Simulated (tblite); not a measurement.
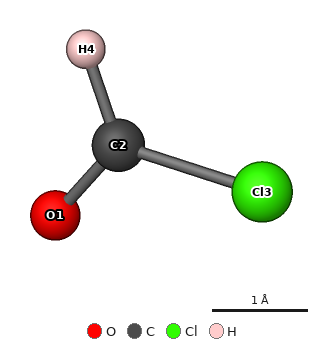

Starting structure of CHClO. A ball-and-stick model, seen at a tilt.

Computed with tblite, GFN2-xTB geometry optimisation, gas phase.

```xyz
4

O    -0.8760   -0.9367   -0.0047
C    -0.1476    0.0234   -0.0110
Cl    1.6129   -0.0987   -0.0039
H    -0.5791    1.0168   -0.0032
```

Question: What does the optimiser find from here?

Answer: The atom that moves furthest after the best rigid fit is H4 (0.067 Å). By element the largest moves are H 0.067 Å, Cl 0.057 Å, C 0.037 Å, O 0.029 Å. Some distances before and after: C2–Cl3 1.765 → 1.737 Å, O1–C2 1.205 → 1.180 Å, C2–H4 1.083 → 1.096 Å. Among the angles between lasting bonds that change: O1–C2–H4 119.3° → 126.2°, Cl3–C2–H4 117.4° → 110.6°. After 10 geometry steps the energy has fallen by 1.95 kcal/mol.

Step by step:

```csv
step,"E − E(0), kcal/mol"
0,0.00
1,-0.01
2,-1.25
3,-1.55
4,-1.91
5,-1.92
6,-1.94
7,-1.95
8,-1.95
9,-1.95
10,-1.95
```

Final geometry:

```xyz
4

O    -0.8607   -0.9613   -0.0068
C    -0.1741   -0.0014   -0.0058
Cl    1.5616   -0.0727   -0.0051
H    -0.5166    1.0402   -0.0051
```

The end point in the same view:

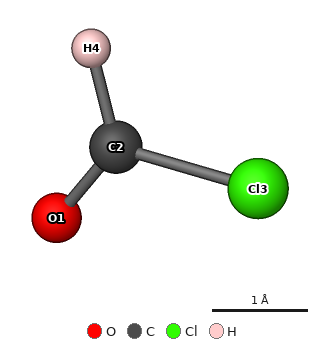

Run time: the GFN2-xTB geometry optimisation behind this (4 atoms in its input) took 0.03 s of wall time on one thread of Arm Neoverse V1, with a peak memory of 0.18 GiB. The host was shared with other jobs.
